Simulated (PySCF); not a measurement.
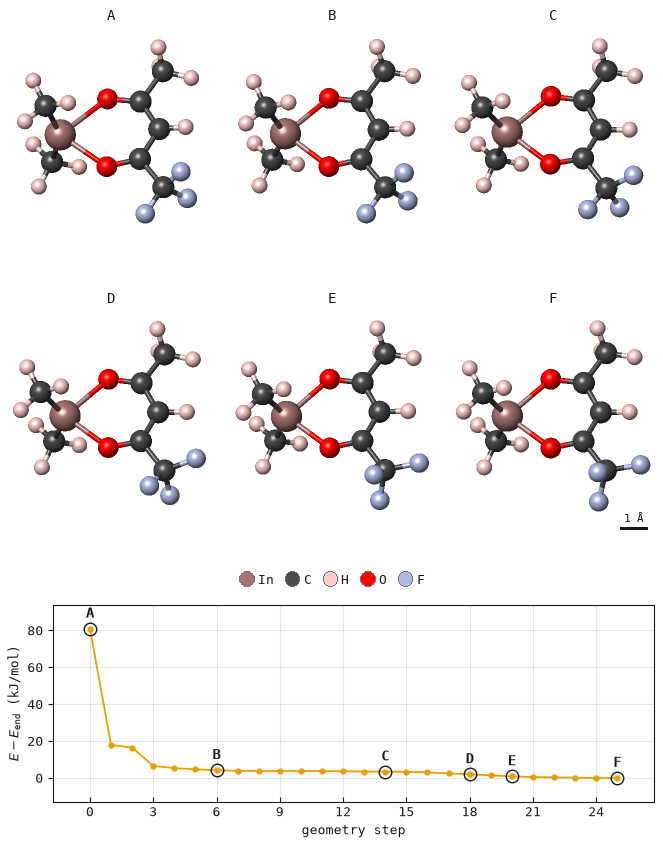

Frames of a relaxation of C7H10F3InO2, marked on the history of the run. The picture is a ball-and-stick view, seen at a tilt.

The start comes from GFN2-xTB. Its atoms were then displaced at random by about 0.03 Å.

These are results of PBE0-D3(BJ)/def2-SVP geometry optimisation, gas phase in PySCF 2.14.0, density-fitted response routines, not measurements. 

Q: What happens along the run?

A: After 25 geometry steps the energy has fallen by 81.0 kJ/mol. An F atom moves most after the best rigid fit: 1.43 Å. By element the largest moves are F 1.43 Å, H 0.38 Å, C 0.26 Å, In 0.20 Å, O 0.18 Å. Near-neighbour distances that change, for instance: In–O 2.336 → 2.209 Å, C–In 2.245 → 2.143 Å, C–H 1.021 → 1.088 Å, C–H 1.044 → 1.100 Å. Bond angles that change, for instance: C–In–C 157.1° → 143.4°, H–C–H 115.7° → 109.1°, C–In–O 96.9° → 103.2°. Among other motions, torsion angles change about C–C by about 65°. The run took 6.2 min on 2 threads of AMD EPYC 9R45 96-Core Processor (shared host). From step 0 to 6: the In atom moves most (0.17 Å), energy −76.8 kJ/mol. From step 6 to 14: F atoms move most (0.48 Å), energy −0.78 kJ/mol. From step 14 to 18: an F atom moves most (0.41 Å), energy −1.44 kJ/mol. From step 18 to 20: an F atom moves most (0.56 Å), energy −1.13 kJ/mol. From step 20 to 25: an F atom moves most (0.17 Å), energy −0.87 kJ/mol.

| step | E − E(0), kJ/mol |
| --- | --- |
| 0 | 0.00 |
| 1 | -63.11 |
| 2 | -64.52 |
| 3 | -74.49 |
| 4 | -75.65 |
| 5 | -76.31 |
| 6 | -76.78 |
| 7 | -77.13 |
| 8 | -77.22 |
| 9 | -77.24 |
| 10 | -77.26 |
| 11 | -77.27 |
| 12 | -77.36 |
| 13 | -77.54 |
| 14 | -77.56 |
| 15 | -77.69 |
| 16 | -77.97 |
| 17 | -78.53 |
| 18 | -79.00 |
| 19 | -79.62 |
| 20 | -80.13 |
| 21 | -80.52 |
| 22 | -80.68 |
| 23 | -80.87 |
| 24 | -80.97 |
| 25 | -81.00 |
